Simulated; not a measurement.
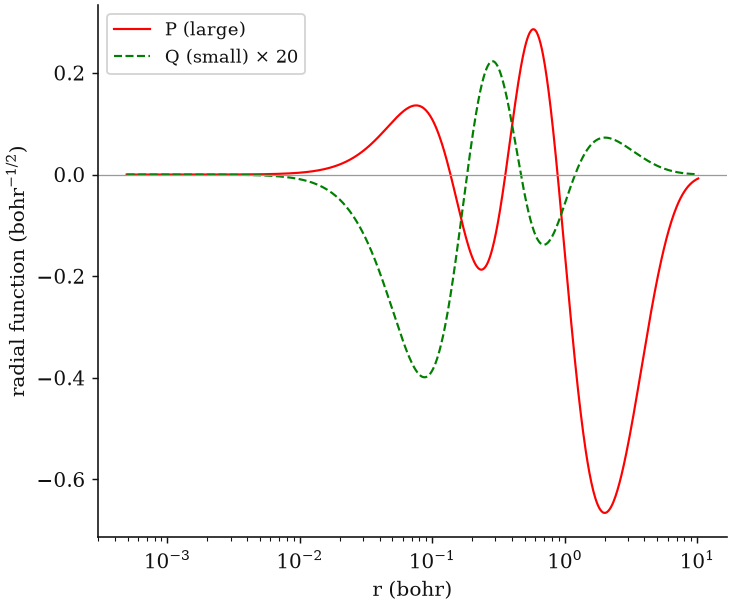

No⁺ (Z = 102, 101 electrons); electrons: [Rn] 5f12 6d2 7s1 (open shells shared over both j by 2j + 1). All numbers are computed, not measured: Dirac Kohn-Sham, PBE, spin-unpolarised, spherical densities, finite nucleus (the in-house radial solver).

```
Z 102
configuration [Rn] 5f12 6d2 7s1
relativity Dirac
functional pbe,pbe
spin unpolarised
j_filling average
nucleus finite rms 5.8989 fm
c 137.035999084
```

The plot shows the large and small radial components of the 6d5/2 spinor.

Q: What does the plot show?

Answer: The spinor has κ = −3: the large component has l = 2 and 3 radial nodes (r = 0.137, 0.356 and 0.883 bohr), the small one has l = 3. The small component carries 0.0087 % of the norm; ⟨r⟩ = 2.62 bohr and the eigenvalue is −8.36 eV.

Cost: the run behind this took 0.2 s of wall time on one thread (processor not recorded).
